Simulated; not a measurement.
# The band structure of 1T-PbI₂ monolayer

1T-PbI₂ monolayer; a = 4.551 Å in the plane. These bands were calculated with the PBE functional (a plane-wave cutoff of 420 eV and 12 × 12 × 1 k-points). Zero is the top of the valence band.

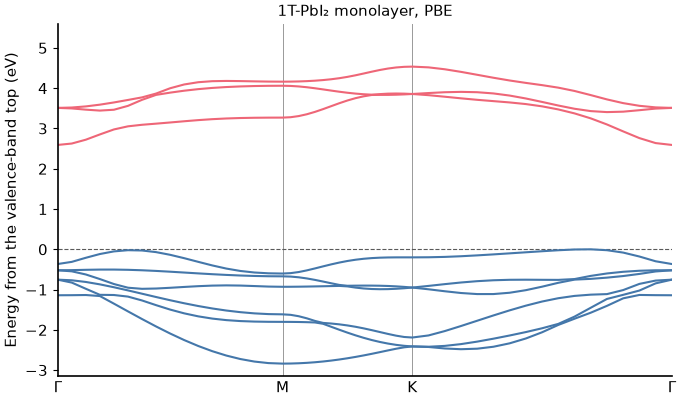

Along this path the valence-band top lies between Γ and K (about 31 % of the way from Γ) and the conduction-band bottom at Γ. The gap between them is 2.59 eV and indirect; the smallest vertical gap is 2.93 eV, between Γ and M (about 13 % of the way from Γ). The top valence bands (6 of them) reach down to −2.8 eV. Gaps from PBE tend to fall short of measured ones, often by a third or more. Spin–orbit coupling is left out.

| point | highest filled (eV) | lowest empty (eV) | difference (eV) |
| --- | --- | --- | --- |
| Γ | −0.36 | 2.59 | 2.96 |
| M | −0.60 | 3.27 | 3.87 |
| K | −0.20 | 3.86 | 4.06 |

The run (SCF, bands and DOS, PBE-D3(BJ), PbI2, 3 atoms, k-mesh 12×12×1, cutoff 420 eV) took 20 s on 2 threads of Arm Neoverse V2, shared host.
